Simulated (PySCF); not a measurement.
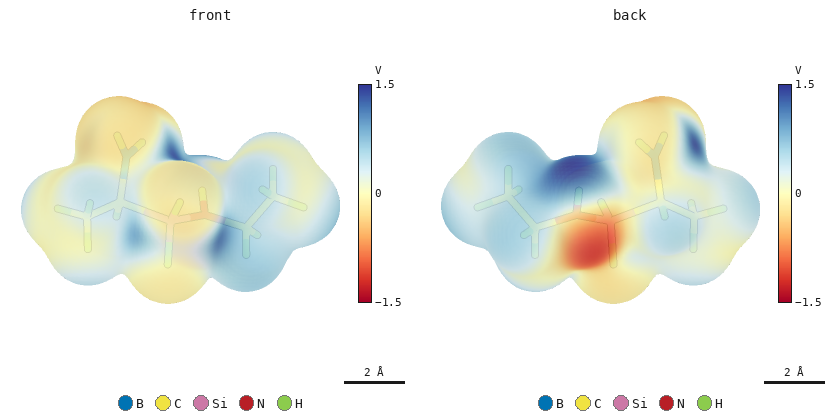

Figure. C$_{4}$H$_{14}$BNSi. The electrostatic potential painted on the density surface at 0.002 e/bohr³, seen from the front and from behind; the colour scale runs from red (negative) to blue (positive).

Geometry: GFN2-xTB.

Computed with PySCF, PBE0/pcSseg-1, SCF density, gas phase, non-relativistic.

Input

```
{"job": {"kind": "nmr", "xc": "PBE0", "basis": "pcSseg-1"}, "charge": 0, "multiplicity": 1}
B     -1.701722     0.625620     1.574306
C     -1.884601     0.569489     0.047178
C     -3.091301    -0.197944    -0.484420
Si    -0.286266    -0.324061    -0.549789
N      1.018475     0.758063    -0.299716
C      2.375330     0.458448    -0.690467
C      3.152493    -0.308158     0.376213
H     -2.151063    -0.213938     2.257029
H     -1.070667     1.482244     2.068419
H     -1.853168     1.549745    -0.433594
H     -4.013019     0.329369    -0.239039
H     -3.145253    -1.189203    -0.040808
H     -3.049239    -0.313029    -1.566809
H     -0.175032    -1.657419     0.074598
H     -0.369680    -0.527709    -2.003204
H      0.988695     1.357805     0.511725
H      2.895895     1.395833    -0.917226
H      2.325916    -0.133731    -1.605150
H      2.657358    -1.252271     0.587290
H      4.165530    -0.508270     0.036882
H      3.202400     0.270763     1.296110
```

Run with:

```sh
OMP_NUM_THREADS=1 python probes_run.py task.json out
```

Which sites attract a positive test charge, and which a negative one?

A positive charge is drawn to the negative regions and a negative charge to the positive ones. The most negative region (about −1.1 V) lies over N5, the most positive (about +1.4 V) over H16. N5 is a likely acceptor of a hydrogen bond.

How polar is the molecule by this calculation?

Its dipole moment is 0.89 D.

Time and hardware: the PBE0/pcSseg-1 NMR shielding run behind this (21 atoms in its input) took 30 s on one thread of Intel Xeon 6975P-C, with a peak memory of 0.87 GiB. The host was shared with other jobs, which can slow a run.
